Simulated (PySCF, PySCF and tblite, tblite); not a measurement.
# C3H5F: conformers and averaged spectra, part 2 of 4

PySCF and tblite. Atoms count from 0.

### 9 Averages: properties at PBE0/pcSseg-1

What the job is given:

```
{"job": {"study": "conf", "smiles": "C=CCF", "search": {"seed": 5974, "n_embed": 90, "ff_keep": 14, "window": 4.0, "nmax": 5, "temps": [180, 230, 298.15, 330, 400], "t_ref": 298.15, "order": 0.0005, "geom": true}, "level": {"nmr": {"xc": "PBE0", "basis": "pcSseg-1"}, "sp": {"xc": "PBE0", "basis": "def2-TZVP"}}, "kind": "conf"}, "charge": 0, "multiplicity": 1}
C      1.371653     0.061232    -0.439486
C      0.238654     0.367408     0.190865
C     -1.080274    -0.267411    -0.092739
F     -2.059535     0.687538    -0.228567
H      1.394050    -0.674478    -1.250625
H      2.322418     0.525673    -0.166136
H      0.236003     1.111262     0.996804
H     -1.037837    -0.874277    -1.013969
H     -1.371571    -0.930954     0.742946
```

What it wrote:

```text
conformer  sym    E(xTB)   E(DFT)   G(298.15 K)  weight  dipole/D
    1     C1      0.212    0.467    0.000   0.5023    1.743
    2     Cs      0.000    0.000    0.005   0.4977    1.654

mean shielding (ppm) by class
class atoms           180 K      230 K   298.15 K      330 K      400 K
  0 C  0             62.246     62.005     61.816     61.757     61.668
  1 C  1             40.979      40.83     40.712     40.676     40.621
  2 C  2             99.766     99.643     99.546     99.516     99.471
  3 F  3            424.027    422.936    422.077    421.814    421.411
  4 H  4             25.553     25.573     25.589     25.594     25.602
  5 H  5             25.768     25.773     25.778     25.779     25.782
  6 H  6             25.171     25.145     25.124     25.118     25.108
  7 H  7,8           26.342     26.348     26.353     26.354     26.357
```

Wall time 16 s (1 thread of Arm Neoverse V2, shared host). This counts the runs that the step sums up.

The search (ETKDG and KDG, MMFF94s, GFN2-xTB) embedded 90 structures, kept 2 distinct ones after the force field and 2 after xTB; 2 were carried on (window 4.0 kcal/mol at the search's own energies). Energies: PBE0/def2-TZVP with D3(BJ).

The conformers at 298 K:

| no. | group | mirror pair | ΔE xTB | ΔE DFT | ΔG | weight (%) | μ (D) | C0–C1–C2–F3 (°) | A, B, C (GHz) |
| --- | --- | --- | --- | --- | --- | --- | --- | --- | --- |
| 1 | C1 | yes | 0.21 | 0.47 | 0.00 | 50.2 | 1.74 | -132 | 29.56, 4.23, 4.06 |
| 2 | Cs | no | 0.00 | 0.00 | 0.01 | 49.8 | 1.65 | 0 | 17.40, 6.05, 4.62 |

Energies in kcal/mol. ΔG holds xTB vibrations and rotation, symmetry numbers and mirror pairs.

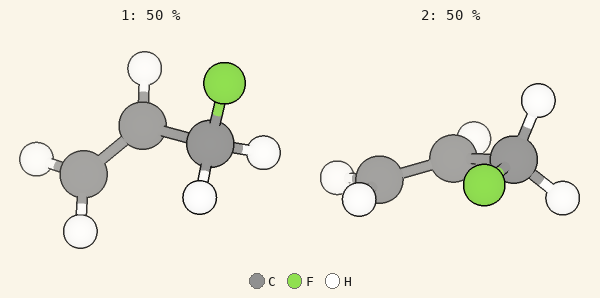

The conformers with their weights.

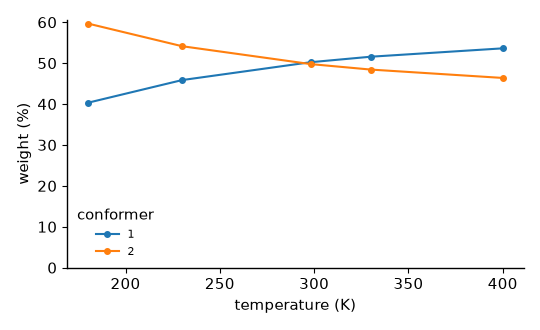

Weights against temperature.

How the weights hang on the way they are made:

| scheme | 1 | 2 | mean μ (D) |
| --- | --- | --- | --- |
| DFT free energy | 50 | 50 | 1.70 |
| DFT energy, symmetry counted | 48 | 52 | 1.70 |
| DFT energy alone | 31 | 69 | 1.68 |
| xTB energy, symmetry counted | 58 | 42 | 1.71 |
| xTB free energy | 61 | 39 | 1.71 |
| lowest conformer only | 100 | 0 | 1.74 |
| equal weights | 50 | 50 | 1.70 |

Shifts against references run at the same level (¹H TMS 31.27, ¹³C TMS 184.4, ¹⁹F CFCl3 177.2 ppm of shielding), by class of atoms, at 298 K:

| atoms | environment | no. 1 | no. 2 | average |
| --- | --- | --- | --- | --- |
| C1 | alkene CH | 145.0 | 142.3 | 143.7 |
| C0 | terminal =CH2 carbon | 124.8 | 120.4 | 122.6 |
| C2 | allylic sp3 CH2 bonded to F | 86.0 | 83.7 | 84.9 |
| H6 | hydrogen on an alkene CH | 6.38 | 5.91 | 6.14 |
| H4 | hydrogen on a terminal =CH2 carbon | 5.50 | 5.86 | 5.68 |
| H5 | hydrogen on a terminal =CH2 carbon | 5.44 | 5.54 | 5.49 |
| H7, H8 | hydrogen on an allylic sp3 CH2 bonded to F | 4.86 | 4.97 | 4.91 |
| F3 | fluorine on an sp3 carbon | -235.0 | -254.7 | -244.8 |

Effective distances for nuclear Overhauser effects, ⟨r⁻⁶⟩^(−1/6) over all pairs of two classes (Å): H4···H5 1.87; H5···H6 2.46; H6···H7 2.65; H4···H7 2.93; H4···H6 3.09; H5···H7 3.99.

### 10 Shieldings, conformer 1: PBE0/pcSseg-1 in cyclohexane

What the job is given:

```
{"job": {"xc": "PBE0", "basis": "pcSseg-1", "solvent": "cyclohexane", "kind": "nmr", "pop": false}, "charge": 0, "multiplicity": 1}
C      1.371653     0.061232    -0.439486
C      0.238654     0.367408     0.190865
C     -1.080274    -0.267411    -0.092739
F     -2.059535     0.687538    -0.228567
H      1.394050    -0.674478    -1.250625
H      2.322418     0.525673    -0.166136
H      0.236003     1.111262     0.996804
H     -1.037837    -0.874277    -1.013969
H     -1.371571    -0.930954     0.742946
```

What it wrote:

```text
coarse grid: 7448 points
cycle   1  E = -216.8049665085  dE =  2.901e-01  |g| = 4.600e-01  |ddm| = 2.459e+00
cycle   2  E = -216.7877328039  dE =  1.723e-02  |g| = 5.953e-01  |ddm| = 6.202e-01
cycle   3  E = -216.8423407646  dE = -5.461e-02  |g| = 5.325e-02  |ddm| = 3.503e-01
cycle   4  E = -216.8428330332  dE = -4.923e-04  |g| = 2.333e-02  |ddm| = 5.065e-02
cycle   5  E = -216.8429562309  dE = -1.232e-04  |g| = 6.492e-03  |ddm| = 1.910e-02
cycle   6  E = -216.8429647748  dE = -8.544e-06  |g| = 2.490e-03  |ddm| = 5.776e-03
final grid: 72088 points
cycle   7  E = -216.8732446129  dE = -1.695e-05  |g| = 6.369e-03  |ddm| = 1.626e-02
cycle   8  E = -216.8732347693  dE =  9.844e-06  |g| = 9.212e-03  |ddm| = 1.068e-02
cycle   9  E = -216.8732545010  dE = -1.973e-05  |g| = 1.104e-03  |ddm| = 6.278e-03
cycle  10  E = -216.8732547893  dE = -2.883e-07  |g| = 1.618e-04  |ddm| = 8.144e-04
cycle  11  E = -216.8732547942  dE = -4.905e-09  |g| = 9.280e-05  |ddm| = 1.649e-04
cycle  12  E = -216.8732547956  dE = -1.397e-09  |g| = 8.734e-06  |ddm| = 5.667e-05
cycle  13  E = -216.8732547957  dE = -1.256e-11  |g| = 1.177e-06  |ddm| = 7.487e-06
converged SCF energy = -216.8732547957

GIAO shielding tensors (ppm)
atom      isotropic    diamagn.    paramagn.     s11        s22        s33       span
  0 C       58.998     255.103    -196.105    -55.178     70.641    161.531    216.709
  1 C       39.554     256.664    -217.111    -81.241     48.158    151.743    232.984
  2 C       98.198     242.762    -144.564     67.519     81.420    145.654     78.136
  3 F      416.028     471.356     -55.328    382.022    408.550    457.512     75.490
  4 H       25.673      30.439      -4.766     22.666     25.342     29.010      6.344
  5 H       25.737      29.269      -3.531     23.030     25.133     29.049      6.019
  6 H       24.840      30.688      -5.848     22.644     24.455     27.421      4.777
  7 H       26.511      28.971      -2.461     23.195     26.324     30.012      6.817
  8 H       26.107      28.140      -2.033     22.710     26.225     29.385      6.675
```

It took 3.5 s on 1 thread of Arm Neoverse V2, shared host; peak memory 0.45 GiB.

In short: HOMO -7.89 eV, LUMO -0.09 eV; dipole 1.99 D.

### 11 Single-point energy, conformer 1: PBE0/def2-TZVP in cyclohexane

The job, as its differences from that of step 10:

```diff
@@ -1,2 +1,2 @@
-{"job": {"xc": "PBE0", "basis": "pcSseg-1", "solvent": "cyclohexane", "kind": "nmr", "pop": false}, "charge": 0, "multiplicity": 1}
+{"job": {"xc": "PBE0", "basis": "def2-TZVP", "solvent": "cyclohexane", "kind": "sp"}, "charge": 0, "multiplicity": 1}
 C      1.371653     0.061232    -0.439486
```

What it wrote:

```text
coarse grid: 7448 points
cycle   1  E = -216.9459104436  dE =  2.868e-01  |g| = 4.780e-01  |ddm| = 2.075e+00
cycle   2  E = -216.9214427248  dE =  2.447e-02  |g| = 6.470e-01  |ddm| = 7.305e-01
cycle   3  E = -216.9861127222  dE = -6.467e-02  |g| = 6.086e-02  |ddm| = 4.378e-01
cycle   4  E = -216.9867114240  dE = -5.987e-04  |g| = 2.647e-02  |ddm| = 5.018e-02
cycle   5  E = -216.9868702997  dE = -1.589e-04  |g| = 5.458e-03  |ddm| = 1.795e-02
cycle   6  E = -216.9868751790  dE = -4.879e-06  |g| = 2.772e-03  |ddm| = 4.646e-03
final grid: 72088 points
cycle   7  E = -216.9831963503  dE = -4.080e-05  |g| = 6.780e-03  |ddm| = 4.154e-02
cycle   8  E = -216.9831844940  dE =  1.186e-05  |g| = 9.753e-03  |ddm| = 1.036e-02
cycle   9  E = -216.9832073015  dE = -2.281e-05  |g| = 1.244e-03  |ddm| = 5.932e-03
cycle  10  E = -216.9832076485  dE = -3.470e-07  |g| = 2.265e-04  |ddm| = 8.717e-04
cycle  11  E = -216.9832076603  dE = -1.186e-08  |g| = 7.071e-05  |ddm| = 1.705e-04
cycle  12  E = -216.9832076611  dE = -7.408e-10  |g| = 2.425e-05  |ddm| = 5.476e-05
converged SCF energy = -216.9832076611
```

It took 3.3 s on 1 thread of Arm Neoverse V2, shared host; peak memory 0.61 GiB.

In short: HOMO -7.87 eV, LUMO -0.16 eV; dipole 1.90 D.

### 12 Shieldings, conformer 2: PBE0/pcSseg-1 in cyclohexane

What the job is given:

```
{"job": {"xc": "PBE0", "basis": "pcSseg-1", "solvent": "cyclohexane", "kind": "nmr", "pop": false}, "charge": 0, "multiplicity": 1}
C      1.378796     0.051151    -0.103992
C      0.139227     0.528052    -0.198660
C     -1.082253    -0.238666     0.180250
F     -0.777912    -1.490501     0.637652
H      1.559047    -0.959777     0.269416
H      2.242935     0.652370    -0.395438
H     -0.045160     1.542044    -0.573002
H     -1.643101     0.300430     0.966976
H     -1.758556    -0.333656    -0.690703
```

What it wrote:

```text
coarse grid: 7448 points
cycle   1  E = -216.8032893431  dE =  3.064e-01  |g| = 4.657e-01  |ddm| = 2.462e+00
cycle   2  E = -216.7803483159  dE =  2.294e-02  |g| = 6.172e-01  |ddm| = 7.024e-01
cycle   3  E = -216.8429482251  dE = -6.260e-02  |g| = 6.277e-02  |ddm| = 4.102e-01
cycle   4  E = -216.8436553310  dE = -7.071e-04  |g| = 2.840e-02  |ddm| = 6.033e-02
cycle   5  E = -216.8438446358  dE = -1.893e-04  |g| = 7.295e-03  |ddm| = 2.272e-02
cycle   6  E = -216.8438556903  dE = -1.105e-05  |g| = 2.382e-03  |ddm| = 6.083e-03
cycle   7  E = -216.8438570131  dE = -1.323e-06  |g| = 1.889e-04  |ddm| = 1.779e-03
final grid: 72088 points
cycle   8  E = -216.8746071686  dE = -1.995e-05  |g| = 6.073e-03  |ddm| = 1.473e-02
cycle   9  E = -216.8746046585  dE =  2.510e-06  |g| = 7.369e-03  |ddm| = 9.082e-03
cycle  10  E = -216.8746158848  dE = -1.123e-05  |g| = 9.028e-04  |ddm| = 4.771e-03
cycle  11  E = -216.8746160220  dE = -1.372e-07  |g| = 1.633e-04  |ddm| = 6.799e-04
cycle  12  E = -216.8746160262  dE = -4.256e-09  |g| = 8.407e-05  |ddm| = 1.506e-04
cycle  13  E = -216.8746160279  dE = -1.700e-09  |g| = 1.247e-05  |ddm| = 6.528e-05
cycle  14  E = -216.8746160280  dE = -3.098e-11  |g| = 1.945e-06  |ddm| = 1.044e-05
converged SCF energy = -216.8746160280

GIAO shielding tensors (ppm)
atom      isotropic    diamagn.    paramagn.     s11        s22        s33       span
  0 C       64.967     254.102    -189.135    -53.138     70.029    178.010    231.148
  1 C       40.926     258.870    -217.945    -80.779     56.859    146.698    227.477
  2 C      100.296     240.829    -140.533     74.131     78.220    148.536     74.405
  3 F      434.851     473.605     -38.754    399.937    448.463    456.153     56.215
  4 H       25.443      30.522      -5.079     22.604     24.289     29.438      6.834
  5 H       25.690      29.294      -3.604     22.947     25.234     28.890      5.942
  6 H       25.218      30.902      -5.684     24.032     24.474     27.147      3.115
  7 H       26.196      27.547      -1.351     22.350     25.727     30.511      8.162
  8 H       26.190      27.561      -1.371     22.343     25.721     30.506      8.163
```

Wall time 3.5 s (1 thread of Arm Neoverse V2, shared host); peak memory 0.45 GiB.

In short: HOMO -7.59 eV, LUMO 0.28 eV; dipole 1.90 D.

### 13 Single-point energy, conformer 2: PBE0/def2-TZVP in cyclohexane

The job, as its differences from that of step 12:

```diff
@@ -1,2 +1,2 @@
-{"job": {"xc": "PBE0", "basis": "pcSseg-1", "solvent": "cyclohexane", "kind": "nmr", "pop": false}, "charge": 0, "multiplicity": 1}
+{"job": {"xc": "PBE0", "basis": "def2-TZVP", "solvent": "cyclohexane", "kind": "sp"}, "charge": 0, "multiplicity": 1}
 C      1.378796     0.051151    -0.103992
```

What it wrote:

```text
coarse grid: 7448 points
cycle   1  E = -216.9431284963  dE =  3.041e-01  |g| = 4.870e-01  |ddm| = 2.082e+00
cycle   2  E = -216.9124073090  dE =  3.072e-02  |g| = 6.706e-01  |ddm| = 7.755e-01
cycle   3  E = -216.9861434417  dE = -7.374e-02  |g| = 6.762e-02  |ddm| = 4.710e-01
cycle   4  E = -216.9868891918  dE = -7.458e-04  |g| = 3.143e-02  |ddm| = 5.504e-02
cycle   5  E = -216.9871166503  dE = -2.275e-04  |g| = 7.485e-03  |ddm| = 2.061e-02
cycle   6  E = -216.9871274628  dE = -1.081e-05  |g| = 2.904e-03  |ddm| = 5.749e-03
cycle   7  E = -216.9871294131  dE = -1.950e-06  |g| = 2.058e-04  |ddm| = 1.773e-03
final grid: 72088 points
cycle   8  E = -216.9837999637  dE = -4.313e-05  |g| = 5.799e-03  |ddm| = 3.536e-02
cycle   9  E = -216.9837981101  dE =  1.854e-06  |g| = 6.669e-03  |ddm| = 7.458e-03
cycle  10  E = -216.9838076509  dE = -9.541e-06  |g| = 9.444e-04  |ddm| = 3.894e-03
cycle  11  E = -216.9838077732  dE = -1.223e-07  |g| = 2.625e-04  |ddm| = 7.281e-04
cycle  12  E = -216.9838077855  dE = -1.229e-08  |g| = 7.066e-05  |ddm| = 1.886e-04
cycle  13  E = -216.9838077865  dE = -1.071e-09  |g| = 2.694e-05  |ddm| = 5.662e-05
cycle  14  E = -216.9838077867  dE = -1.694e-10  |g| = 2.786e-06  |ddm| = 1.913e-05
converged SCF energy = -216.9838077867
```

It took 3.7 s on 1 thread of Arm Neoverse V2, shared host; peak memory 0.62 GiB.

Key values: HOMO -7.58 eV, LUMO 0.20 eV; dipole 1.84 D.

### 14 The ensemble: properties at PBE0/pcSseg-1 in cyclohexane

What the job is given:

```
{"job": {"study": "conf", "smiles": "C=CCF", "search": {"seed": 5974, "n_embed": 90, "ff_keep": 14, "window": 4.0, "nmax": 5, "temps": [180, 230, 298.15, 330, 400], "t_ref": 298.15, "order": 0.0005, "geom": true}, "level": {"nmr": {"xc": "PBE0", "basis": "pcSseg-1", "solvent": "cyclohexane"}, "sp": {"xc": "PBE0", "basis": "def2-TZVP", "solvent": "cyclohexane"}}, "kind": "conf"}, "charge": 0, "multiplicity": 1}
C      1.371653     0.061232    -0.439486
C      0.238654     0.367408     0.190865
C     -1.080274    -0.267411    -0.092739
F     -2.059535     0.687538    -0.228567
H      1.394050    -0.674478    -1.250625
H      2.322418     0.525673    -0.166136
H      0.236003     1.111262     0.996804
H     -1.037837    -0.874277    -1.013969
H     -1.371571    -0.930954     0.742946
```

What it wrote:

```text
conformer  sym    E(xTB)   E(DFT)   G(298.15 K)  weight  dipole/D
    1     C1      0.212    0.398    0.000   0.5314    1.900
    2     Cs      0.000    0.000    0.075   0.4686    1.838

mean shielding (ppm) by class
class atoms           180 K      230 K   298.15 K      330 K      400 K
  0 C  0             62.279     62.005     61.795     61.732     61.638
  1 C  1             40.308     40.245     40.197     40.182      40.16
  2 C  2             99.351     99.255     99.181     99.159     99.126
  3 F  3            426.375     425.51    424.848     424.65    424.353
  4 H  4             25.547     25.557     25.565     25.568     25.571
  5 H  5             25.712     25.714     25.715     25.716     25.717
  6 H  6             25.048      25.03     25.017     25.013     25.007
  7 H  7,8           26.245      26.25     26.254     26.256     26.257
```

Run time: 14 s. Hardware: 1 thread of Arm Neoverse V2, shared host. This counts the runs that the step sums up.

Against the first level, at 298 K (shifts, ppm; largest changes first):

| atoms | PBE0/pcSseg-1 | PBE0/pcSseg-1 in cyclohexane | change |
| --- | --- | --- | --- |
| F3 | -244.8 | -246.3 | -1.5 |
| C1 | 143.7 | 144.6 | +0.9 |
| C2 | 84.9 | 85.6 | +0.8 |
| C0 | 122.6 | 123.0 | +0.4 |
| H6 | 6.14 | 6.24 | +0.10 |
| H7, H8 | 4.91 | 5.00 | +0.09 |
| H5 | 5.49 | 5.54 | +0.05 |
| H4 | 5.68 | 5.69 | +0.01 |

Weights: from PBE0/def2-TZVP energies 1: 50 %, 2: 50 %; from PBE0/def2-TZVP in cyclohexane energies 1: 53 %, 2: 47 % (with a dispersion term where the level has one and the same thermal terms, so they don't follow from the SCF energies alone). Times: 16 s and 14 s.

### 15 Shieldings, conformer 1: PBE0/pcSseg-1 in chloroform

What the job is given:

```
{"job": {"xc": "PBE0", "basis": "pcSseg-1", "solvent": "chloroform", "kind": "nmr", "pop": false}, "charge": 0, "multiplicity": 1}
C      1.371653     0.061232    -0.439486
C      0.238654     0.367408     0.190865
C     -1.080274    -0.267411    -0.092739
F     -2.059535     0.687538    -0.228567
H      1.394050    -0.674478    -1.250625
H      2.322418     0.525673    -0.166136
H      0.236003     1.111262     0.996804
H     -1.037837    -0.874277    -1.013969
H     -1.371571    -0.930954     0.742946
```

What it wrote:

```text
coarse grid: 7448 points
cycle   1  E = -216.8075645010  dE =  2.876e-01  |g| = 4.565e-01  |ddm| = 2.459e+00
cycle   2  E = -216.7915822599  dE =  1.598e-02  |g| = 5.841e-01  |ddm| = 5.928e-01
cycle   3  E = -216.8440240815  dE = -5.244e-02  |g| = 5.184e-02  |ddm| = 3.346e-01
cycle   4  E = -216.8444939043  dE = -4.698e-04  |g| = 2.241e-02  |ddm| = 4.843e-02
cycle   5  E = -216.8446083611  dE = -1.145e-04  |g| = 5.984e-03  |ddm| = 1.787e-02
cycle   6  E = -216.8446154932  dE = -7.132e-06  |g| = 2.327e-03  |ddm| = 5.161e-03
final grid: 72088 points
cycle   7  E = -216.8748903256  dE = -1.753e-05  |g| = 6.161e-03  |ddm| = 1.614e-02
cycle   8  E = -216.8748825775  dE =  7.748e-06  |g| = 8.620e-03  |ddm| = 9.927e-03
cycle   9  E = -216.8748995360  dE = -1.696e-05  |g| = 1.041e-03  |ddm| = 5.691e-03
cycle  10  E = -216.8748997853  dE = -2.493e-07  |g| = 1.497e-04  |ddm| = 7.551e-04
cycle  11  E = -216.8748997896  dE = -4.273e-09  |g| = 8.569e-05  |ddm| = 1.479e-04
cycle  12  E = -216.8748997908  dE = -1.233e-09  |g| = 8.789e-06  |ddm| = 5.250e-05
cycle  13  E = -216.8748997908  dE = -1.398e-11  |g| = 1.125e-06  |ddm| = 7.202e-06
converged SCF energy = -216.8748997908

GIAO shielding tensors (ppm)
atom      isotropic    diamagn.    paramagn.     s11        s22        s33       span
  0 C       58.433     255.168    -196.735    -55.872     69.069    162.101    217.973
  1 C       39.682     256.764    -217.082    -81.004     48.111    151.938    232.941
  2 C       98.001     242.973    -144.971     67.128     80.875    146.001     78.873
  3 F      418.850     471.709     -52.859    385.062    410.923    460.564     75.502
  4 H       25.586      30.350      -4.764     22.598     25.237     28.924      6.326
  5 H       25.663      29.223      -3.560     22.956     25.078     28.956      6.000
  6 H       24.805      30.677      -5.872     22.619     24.426     27.369      4.750
  7 H       26.421      28.905      -2.484     23.085     26.228     29.950      6.864
  8 H       26.031      28.082      -2.051     22.636     26.132     29.325      6.689
```

It took 3.5 s on 1 thread of Arm Neoverse V2, shared host; peak memory 0.45 GiB.

Key values: HOMO -7.85 eV, LUMO -0.05 eV; dipole 2.11 D.

(Part 2 of 4 ends here.)
